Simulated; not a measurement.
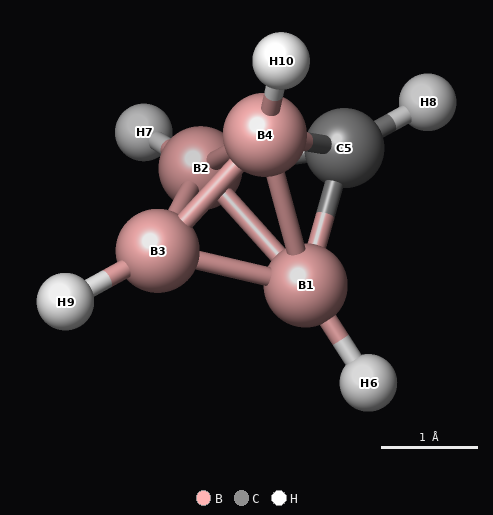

The structure as given in the input (ball-and-stick view, seen at a tilt; atoms are numbered from 1 in the order of the input). Bond lengths as drawn: B–B 1.67 to 1.83 Å, B–C 1.56 Å, B–H 1.20 to 1.21 Å and C–H 1.09 Å.

**What a change does: single-point calculation on CH$_{5}$B$_{4}$**

System: CH$_{5}$B$_{4}$, charge −1.
Method of run A: RKS PBE0-D4/def2-TZVPD.

The geometry comes from this level: B3LYP-D4/def2-SVPD. Text and figures count atoms from 1; the logs count them from 0 in places.

## The input, run A
```yaml
crystal:
  periodic: [false, false, false]
  atoms:
    - {symbol: B, position_ang: [0.132242, 0.676931, 0.803674]}
    - {symbol: B, position_ang: [0.669058, -0.811543, -0.123963]}
    - {symbol: B, position_ang: [-0.775178, -0.726667, 0.717357]}
    - {symbol: B, position_ang: [-0.775989, 0.158326, -0.703126]}
    - {symbol: C, position_ang: [0.697731, 0.654073, -0.645689]}
    - {symbol: H, position_ang: [0.331552, 1.492794, 1.672616]}
    - {symbol: H, position_ang: [1.479114, -1.688764, -0.310303]}
    - {symbol: H, position_ang: [1.354422, 1.269565, -1.253359]}
    - {symbol: H, position_ang: [-1.503135, -1.408988, 1.390952]}
    - {symbol: H, position_ang: [-1.609819, 0.384263, -1.548169]}
basis:
  gaussian: {orbitals: def2-TZVPD, initial_orbitals: start.molden}
total_charge: -1
hamiltonian: {xc: pbe0, dispersion: d4}
scf: {omitted_lower_state_checks: [starts]}
output: {orbitals: {seedname: orbitals}}
```

Launched with:
```bash
dft run in.yaml --threads 2 --pin off --events-out ev --progress --plain --max-ram 4352MiB
```

Hardware: 2 threads of Intel Xeon @ 2.50GHz, 15 GiB of memory available, shared host.

## Output (run A)
```
Functional definition: PBE0
  parameter a = 0.25
  parameter kappa = 0.804
  parameter beta = 0.06672455060314922
  exchange = (1 - a)*pbe_x(kappa = kappa, mu = beta*pi^2/3) + a*exact_x
  correlation = pbe_c(beta = beta)
these checks for a lower state are left out or cut short: starts
1089 factors; their error is unknown
mean field evaluation 1: about -3818.4243 eV, gradient 8.1e1 eV
mean field evaluation 2: about -3820.5172 eV, gradient 1.9e0 eV
mean field evaluation 4: about -3820.5287 eV, gradient 3.4e-1 eV
mean field evaluation 8: about -3820.5289 eV, gradient 1.4e-5 eV
mean field -3820.52891823 eV, -140.4018480975 hartree, gradient 1.4e-5 eV, S^2 0.000000; 0 other end points of the search recorded, 0 dependent functions left out
reference -3820.52896479 eV, -140.4018498086 hartree; 16, 16 occupied and 214, 214 virtual orbitals, 1089 factors
Total energy: -3820.72282314 eV, -140.4089739713 hartree
Checks for a lower state left out: starts
```

For run B the input was changed thus:
```diff
-hamiltonian: {xc: pbe0, dispersion: d4}
+hamiltonian: {xc: {name: BLYP}, dispersion: d4}
```

What does this change do to the results?

The total energies belong to different models, so their difference says nothing on which is more stable or more accurate. The HOMO goes from −1.50 to −0.31 eV. The LUMO goes from 3.64 to 3.27 eV.

## Output (run B)
```
Functional definition: BLYP
  parameter beta = 0.0042
  parameter a = 0.04918
  parameter b = 0.132
  parameter c = 0.2533
  parameter d = 0.349
  exchange = b88_x(beta = beta)
  correlation = lyp_c(a = a, b = b, c = c, d = d)
these checks for a lower state are left out or cut short: starts
1089 factors; their error is unknown
mean field evaluation 1: about -3822.8835 eV, gradient 1.2e1 eV
mean field evaluation 2: about -3823.0785 eV, gradient 1.7e-1 eV
mean field evaluation 4: about -3823.0526 eV, gradient 4.6e-4 eV
mean field evaluation 8: about -3823.0526 eV, gradient 2.1e-5 eV
mean field -3823.05255207 eV, -140.4945899306 hartree, gradient 2.2e-5 eV, S^2 0.000000; 0 other end points of the search recorded, 0 dependent functions left out
reference -3823.05297631 eV, -140.4946055209 hartree; 16, 16 occupied and 214, 214 virtual orbitals, 1089 factors
Total energy: -3823.57984707 eV, -140.5139676641 hartree
Checks for a lower state left out: starts
```

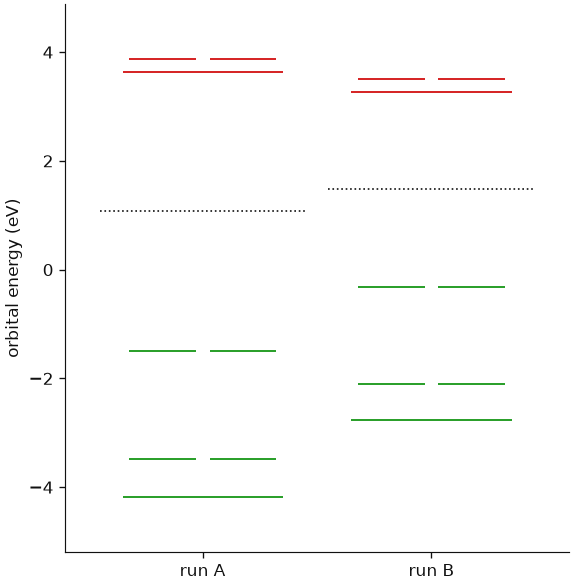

The five highest filled and three lowest empty orbital energies of the two runs; the dotted lines part filled from empty levels. The HOMO–LUMO gap is 5.14 eV in run A and 3.58 eV in run B.

## The two runs side by side

| quantity | run A | run B |
| --- | --- | --- |
| outcome | converged | converged |
| total energy (hartree) | −140.408974 | −140.513968 |
| HOMO (eV) | −1.50 | −0.31 |
| LUMO (eV) | 3.64 | 3.27 |
| basis functions | 230 | 230 |
| wall time (shared host) | 4.4 s | 3.9 s |
